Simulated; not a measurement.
Run report: Gd, single-point calculation

Gd (2 atoms in the cell), computed with DFT LDA+U, scalar-relativistic, plane waves, PAW, Ueff = 5 eV on Gd f.

The run did not end well. It belongs to a series of runs on one base structure; here: flat spin spiral, q = 1 K.

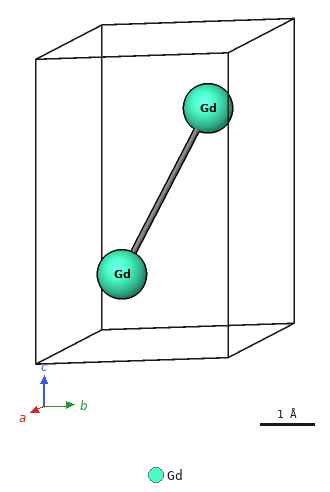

*The structure (ball-and-stick view of the cell of the calculation, seen slightly off an axis). An atom can appear more than once, as a periodic image.*

Near neighbours in the periodic cell (some may lie outside the picture): Gd has 12 Gd at 3.57 to 3.64 Å.

The input
```yaml
crystal:
  lattice:
    - [3.6399995402, 0.0, 0.0]
    - [-1.8199997701, 3.1523320716, 0.0]
    - [0.0, 0.0, 5.7803192698]
  atoms:
    - { symbol: Gd, position: [0.3333333333, 0.6666666667, 0.75], spin: 8.21, spin_axis: [1.0, 0.0, 0.0] }
    - { symbol: Gd, position: [0.6666666667, 0.3333333333, 0.25], spin: 8.21, spin_axis: [1.0, 0.0, 0.0] }
basis:
  ecutwfc: 420
  ecutrho_ratio: 4
kpoints:
  mp_grid: { grid: [10, 10, 6] }
hamiltonian:
  xc: lda
  hubbard: { sites: [{ species: Gd, l: f, u_eff: 5.0 }] }
scf:
  occupations: { method: gaussian, width: 0.05 }
  lower_state_search: "off"
output:
  forces: true
  stress: false
  eigenvalues: true
  populations: true
  hubbard: { sites: [{ species: Gd, l: f }] }
magnetization:
  noncollinear: true
  spin_orbit: false
  spin_spiral: { q: [0.33333333, 0.33333333, 0.0] }
```

Run on 4 threads of Intel Xeon (Granite Rapids), 32 GiB of memory available, shared host.

Run as:
```bash
dft run input.yaml --threads 4 --pin off --max-ram 9216MiB --backend cpu --events-out ev --progress --plain --runs-dir out
```

Output
```
Warning: magnetization.spin_spiral: disabling space-group detection — beside a Hubbard shell, its report or a lock it is not worked out which of the operations that keep the spiral keep those too, and one that does not would average them into another order's, and files of the run's orbitals state none, so no spatial operation reduces the k-mesh or symmetrises the density; of a planar spiral with no Hubbard correction or report and no files of its own orbitals, on a mesh that holds points beside their negatives, k and −k, whose spinors are each other's conjugates with the components exchanged, are solved as one point, and the moment along z is held at nought; crystal.symmetry.detect: false solves the whole mesh
Gd: projections on atomic orbitals take those of the free atom [Kr 4d10] 4f7 5s2 5p6 5d1 6s2, of charge +0.00 (hamiltonian.pseudopotentials.projection_atoms); the dataset's partial waves leave at most 2.5e-4 of an orbital's norm unspanned inside its sphere
band count auto-derived: 60, from the close of a first SCF at 44 (N_el = 36.0; filled up to band 36; 44 by the electrons, moments and atoms)
Engine: dft, x86_64-unknown-linux-gnu
Pseudopotentials: kind: paw
Pseudopotential: Gd, paw, valence charge 18, recommended cutoff 420 eV (normal), Gd.paw
Functional definition: SPW92
  exchange = slater_x
  correlation = pw_c
Crystal: 2 atoms, lattice volume = 66.326 Å³
Basis set: ecut = 420 eV, 1291 PW (Γ)
Bands: 44, of which v1, the nominal top of the filled ones, is band 36 counted from 1 (35 counted from 0)
Symmetry: 1 space group operations
k-points: 600
Spin spiral: q = (0.33333333, 0.33333333, 0) of the reciprocal vectors; moments are told in the frame that turns with it, a site's in that at the site
Non-local potential: Gd, projectors of the file, l = 0: 3, l = 1: 2, l = 2: 2, l = 3: 3
PAW form: soft (Blöchl's): semilocal exchange-correlation on the pseudo side does not see the compensation charge
PAW frozen core: Gd, regenerated for the run's functional, and the local potential with it (the file was generated under x = pbe(κ = 0.804, μ = 0.2195149727645171), c = pbe(β = 0.06672455060314922))
PAW one-centre angular grid: Gd, 590 points (default); XC on 64 Gauss nodes
Initial density: superposition of atomic densities (chi_scale 0.1, normalization cell)
Starting moments: Σ|m| = 16.42 μB on 2 of 2 sites
Initial wavefunctions: pseudopotential atomic-orbital guess
Functional: x = slater, c = lda
SCF iter   1: F=—  HF=-18249.200372 eV  |F-HF|=—  |Δ(HF+E_count)|=         —  Δρ=4.52e-1  dr2=2.21e0  dr2_m=3.26e1  ethr=3.10e-3  |M|=1.44e1 ∫|m|=1.56e1 μB  |m|>n=0.0e0 m-floor=0.0e0 τ_xc=4.1e-16  β_m=1.00  ⟨swp⟩=26.0  Hψ=241212  notcnv=0  defer=6
preconditioner: auto → Kerker (q_TF=auto, 2.464 Å⁻¹)  [metal: Δε(μ)=0.009 eV  Ē_g=11.603 eV  σ=0.050 eV  W_gap=0.10  n_scr=22 (ndim 8)  ℏωp=25.8 eV  f_vac=0.000  D(μ)=3.80/eV (n_scr^D=34)]
spin=Noncollinear: Kerker preconditioning applied to the charge; magnetization (m_x, m_y, m_z) channels mix plain (no charge-response kernel on spin).
SCF iter   2: F=—  HF=-18244.456325 eV  |F-HF|=—  |Δ(HF+E_count)|=    4.74e0  Δρ=7.55e-2  dr2=8.39e-1  dr2_m=1.02e0  ethr=3.10e-3  |M|=1.42e1 ∫|m|=1.53e1 μB  |m|>n=0.0e0 m-floor=0.0e0 τ_xc=2.3e-16  β_m=0.30  ⟨swp⟩=6.2  Hψ=75590  notcnv=0  defer=1343
SCF iter   3: F=—  HF=-18249.225550 eV  |F-HF|=—  |Δ(HF+E_count)|=    4.77e0  Δρ=5.52e-2  dr2=6.94e-2  dr2_m=6.01e-1  ethr=2.33e-3  |M|=1.42e1 ∫|m|=1.53e1 μB  |m|>n=0.0e0 m-floor=0.0e0 τ_xc=1.3e-16  β_m=0.30  ⟨swp⟩=7.3  Hψ=67065  notcnv=0  defer=1527
SCF iter   4: F=—  HF=-18251.332149 eV  |F-HF|=—  |Δ(HF+E_count)|=    2.11e0  Δρ=3.96e-2  dr2=8.32e-3  dr2_m=3.34e-1  ethr=1.93e-4  |M|=1.41e1 ∫|m|=1.52e1 μB  |m|>n=0.0e0 m-floor=0.0e0 τ_xc=8.0e-17  β_m=0.30  ⟨swp⟩=8.3  Hψ=75022  notcnv=0  defer=1370
SCF iter   5: F=—  HF=-18252.345250 eV  |F-HF|=—  |Δ(HF+E_count)|=    1.01e0  Δρ=2.83e-2  dr2=1.18e-2  dr2_m=1.74e-1  ethr=2.31e-5  |M|=1.41e1 ∫|m|=1.51e1 μB  |m|>n=0.0e0 m-floor=0.0e0 τ_xc=5.8e-17  β_m=0.30  ⟨swp⟩=6.3  Hψ=74686  notcnv=0  defer=1345
SCF iter   6: F=—  HF=-18252.802413 eV  |F-HF|=—  |Δ(HF+E_count)|=   4.57e-1  Δρ=2.03e-2  dr2=1.11e-3  dr2_m=8.95e-2  ethr=2.31e-5  |M|=1.41e1 ∫|m|=1.51e1 μB  |m|>n=0.0e0 m-floor=0.0e0 τ_xc=4.3e-17  β_m=0.30  ⟨swp⟩=6.1  Hψ=74027  notcnv=0  defer=1346
SCF iter   7: F=—  HF=-18253.034856 eV  |F-HF|=—  |Δ(HF+E_count)|=   2.32e-1  Δρ=1.45e-2  dr2=1.29e-4  dr2_m=4.47e-2  ethr=3.08e-6  |M|=1.40e1 ∫|m|=1.51e1 μB  |m|>n=0.0e0 m-floor=0.0e0 τ_xc=3.2e-17  β_m=0.30  ⟨swp⟩=5.6  Hψ=77366  notcnv=0  defer=1313
Mixer restart at iter 7: flushing history
spin-set hold released at iteration 7 (site moments contracting): the magnetisation degrees of freedom join the quasi-Newton model from the next iteration; the mixer history was flushed
SCF iter   8: F=—  HF=-18253.153743 eV  |F-HF|=—  |Δ(HF+E_count)|=   1.19e-1  Δρ=1.04e-2  dr2=1.54e-4  dr2_m=2.25e-2  ethr=3.59e-7  |M|=1.40e1 ∫|m|=1.50e1 μB  |m|>n=0.0e0 m-floor=0.0e0 τ_xc=2.6e-17  β_m=0.65  ⟨swp⟩=5.8  Hψ=87751  notcnv=0  defer=1311
SCF iter   9: F=—  HF=-18253.273888 eV  |F-HF|=—  |Δ(HF+E_count)|=   1.20e-1  Δρ=9.27e-4  dr2=4.57e-4  dr2_m=1.73e-4  ethr=3.59e-7  |M|=1.40e1 ∫|m|=1.49e1 μB  |m|>n=0.0e0 m-floor=0.0e0 τ_xc=1.6e-17  β_m=0.75  ⟨swp⟩=7.6  Hψ=114408  notcnv=0  defer=1311
SCF iter  10: F=—  HF=-18253.273973 eV  |F-HF|=—  |Δ(HF+E_count)|=   8.42e-5  Δρ=3.25e-4  dr2=3.95e-5  dr2_m=2.62e-5  ethr=3.59e-7  |M|=1.40e1 ∫|m|=1.49e1 μB  |m|>n=0.0e0 m-floor=0.0e0 τ_xc=1.6e-17  β_m=0.85  ⟨swp⟩=3.5  Hψ=64918  notcnv=0  defer=1311
SCF iter  11: F=—  HF=-18253.274011 eV  |F-HF|=—  |Δ(HF+E_count)|=   3.79e-5  Δρ=2.23e-4  dr2=4.06e-5  dr2_m=5.51e-6  ethr=1.10e-7  |M|=1.40e1 ∫|m|=1.49e1 μB  |m|>n=0.0e0 m-floor=0.0e0 τ_xc=1.6e-17  β_m=0.72  ⟨swp⟩=3.3  Hψ=62905  notcnv=0  defer=1311
SCF iter  12: F=—  HF=-18253.273998 eV  |F-HF|=—  |Δ(HF+E_count)|=   1.23e-5  Δρ=8.68e-5  dr2=6.81e-6  dr2_m=1.43e-6  ethr=1.10e-7  |M|=1.40e1 ∫|m|=1.49e1 μB  |m|>n=0.0e0 m-floor=0.0e0 τ_xc=1.6e-17  β_m=0.86  ⟨swp⟩=2.8  Hψ=49787  notcnv=0  defer=1311
SCF iter  13: F=—  HF=-18253.273999 eV  |F-HF|=—  |Δ(HF+E_count)|=   3.19e-7  Δρ=2.29e-5  dr2=3.24e-7  dr2_m=9.79e-8  ethr=1.89e-8  |M|=1.40e1 ∫|m|=1.49e1 μB  |m|>n=0.0e0 m-floor=0.0e0 τ_xc=1.6e-17  β_m=0.93  ⟨swp⟩=3.8  Hψ=61026  notcnv=0  defer=1311
SCF iter  14: F=-18253.273999 eV  HF=-18253.273999 eV  |F-HF|=9.45e-9  |Δ(HF+E_count)|=   2.10e-7  Δρ=5.22e-6  dr2=1.28e-8  dr2_m=5.55e-9  ethr=2.78e-10  |M|=1.40e1 ∫|m|=1.49e1 μB  |m|>n=0.0e0 m-floor=0.0e0 τ_xc=1.6e-17  ⟨swp⟩=34.4  Hψ=268922  notcnv=0
```

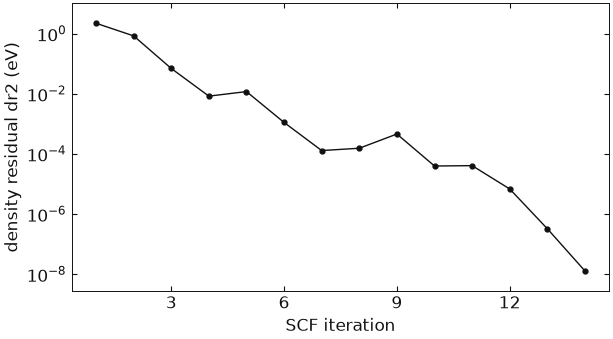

*Convergence of the self-consistent field: density residual dr2 against the SCF iteration.*

The residual comes down, with one marked jump up, by a factor of about 3, at step 9. The field converged; the run failed or was cut off later.

```
SCF 1, on 44 bands, converged in 14 iterations: F = -18253.273999 eV; the run's SCF on all bands comes behind
  greatest PAW one-centre occupation: 0.988 electrons in one spin orbital (limit 2), on the Gd atom at site 0 (counted from 0), in its partial waves of l = 0
The result of the SCF on 44 bands, without a stress, told ahead of the SCF on all bands, whose result is the run's:
SCF converged after 14 iterations
Magnetization: |M| = 13.9514 μB,  M = (+13.9514, +0.0000, -0.0000) μB
Absolute magnetization: 14.9220 μB (∫|m|, with the PAW one-centre terms)
  site 0: m = (+7.3100, +0.0000, -0.0000) μB, |m| = 7.3100 μB  (R = 1.47 Å)
  site 1: m = (+7.3100, -0.0000, -0.0000) μB, |m| = 7.3100 μB  (R = 1.47 Å)
Free energy (F): -18253.273999 eV
Harris-Foulkes:  -18253.273999 eV  (|F-HF|=9.45e-9)
Internal energy: -18253.268694 eV  (E = F + TS)
E sigma→0 (E₀):  -18253.271347 eV
Entropy (-TS):   -0.005304 eV (-2.652 meV/atom)
Fermi energy:    11.955665 eV
--- Per-component energies (eV) ---
  E_band       = -119.134922
  E_kinetic    = 808.310534
  E_local      = -4250.825062  (includes V_loc(G=0)·N_el)
  E_nonlocal   = 585.824150
  E_hartree    = 1745.662524
  E_xc         = -462.568459
  E_vxc        = -504.813269  (∫ρ·V_xc dr)
  E_hubbard    = 0.086713  (on-site DFT+U / exact-exchange correction)
  E_vhub       = -34.873318  (the Hubbard potential's part of the band-sum identity)
  E_paw        = -12488.759108  (= ΣΔE_a)
  E_vpaw       = -214.088208  (= ΣTr[D̂ρ^β])
  E_aug_tail   = 0.000000  (compensation charges beyond the density's cutoff)
  E_ewald      = -4193.558052
  E_core_change = 2.558066  (= ΣΔE_core)
  E_smearing   = -0.005304  (= −TS)
  E_closure    = 0.000000  (closes the sum)
  Σ components = -18253.273999   (vs F -18253.273999, Δ=0.00e0)
--- Forces (eV/Å), atoms counted from 1 ---
  atom   1  Gd     0.01076388    -0.00621446    -0.00000509
  atom   2  Gd    -0.01076388     0.00621449     0.00000513
  max |Σ_I F_I| component: 4.17e-8 eV/Å
--- Band table (eV; the first three rows and the last of 600) ---
  k-point 0: bands = ["-33.4442", "-33.3984", "-30.4227", "-30.3653", "-11.0526", "-10.8585", "-10.8358", "-10.7211", "-10.6140", "-10.5683", "-8.8104", "-8.5854", "-8.5674", "-8.4123", "-8.2835", "-8.2198", "4.2629", "4.2763", "4.2811", "4.2872", "4.2960", "4.2990", "4.2995", "4.3074", "4.3148", "4.3196", "4.3210", "4.3298", "4.3353", "4.3441", "8.8321", "9.2307", "11.0952", "11.4454", "11.6459", "11.7312", "11.8262", "12.1788", "13.0128", "13.0494", "13.3994", "13.5020", "13.6233", "14.1313"]
  k-point 1: bands = ["-33.4411", "-33.4015", "-30.4188", "-30.3691", "-11.0256", "-10.8597", "-10.8394", "-10.7186", "-10.6191", "-10.6006", "-8.7701", "-8.5808", "-8.5640", "-8.4115", "-8.2911", "-8.2503", "4.2620", "4.2649", "4.2878", "4.2888", "4.2935", "4.2965", "4.2976", "4.3102", "4.3119", "4.3197", "4.3278", "4.3315", "4.3317", "4.3494", "8.9624", "9.3510", "11.0966", "11.4281", "11.5269", "11.6368", "11.6999", "12.2609", "13.0096", "13.2277", "13.3028", "13.3210", "13.6835", "14.1200"]
  k-point 2: bands = ["-33.4328", "-33.4099", "-30.4083", "-30.3797", "-10.9497", "-10.8604", "-10.8481", "-10.7403", "-10.6562", "-10.6335", "-8.6634", "-8.5701", "-8.5591", "-8.4283", "-8.3153", "-8.3102", "4.2591", "4.2630", "4.2738", "4.2809", "4.2873", "4.3003", "4.3070", "4.3117", "4.3148", "4.3214", "4.3261", "4.3332", "4.3402", "4.3530", "9.3440", "9.6956", "10.6440", "10.8364", "11.7229", "11.7287", "11.8424", "12.4945", "12.8092", "12.9488", "13.2150", "13.2555", "13.7204", "14.0557"]
  k-point 599: bands = ["-33.4409", "-33.4048", "-30.4179", "-30.3731", "-11.0210", "-10.8182", "-10.8092", "-10.7548", "-10.6495", "-10.6144", "-8.7445", "-8.4985", "-8.4850", "-8.4410", "-8.3179", "-8.2724", "4.2641", "4.2720", "4.2838", "4.2939", "4.2945", "4.2963", "4.3017", "4.3053", "4.3167", "4.3204", "4.3221", "4.3276", "4.3328", "4.3433", "7.7870", "10.1128", "10.7817", "11.0540", "11.5640", "11.7972", "12.6272", "12.8501", "12.9774", "13.0812", "13.5541", "13.6510", "13.9005", "14.0595"]
Bands: 60, of which v1, the nominal top of the filled ones, is band 36 counted from 1 (35 counted from 0)
Spin spiral: q = (0.33333333, 0.33333333, 0) of the reciprocal vectors; moments are told in the frame that turns with it, a site's in that at the site
Initial density: handed on by an earlier stage of this run
Starting moments: Σ|m| = 16.42 μB on 2 of 2 sites; this step starts from the density that it was given
```

Outcome

```csv
quantity,value
outcome,stopped at the time limit
space group (tolerance 0.01 Å),P6₃/mmc (194)
wall time,4.1 min (CPU time 16 min)
peak memory,5.6 GiB
```

What went wrong

The run was cut off by its time limit, so the output is incomplete.
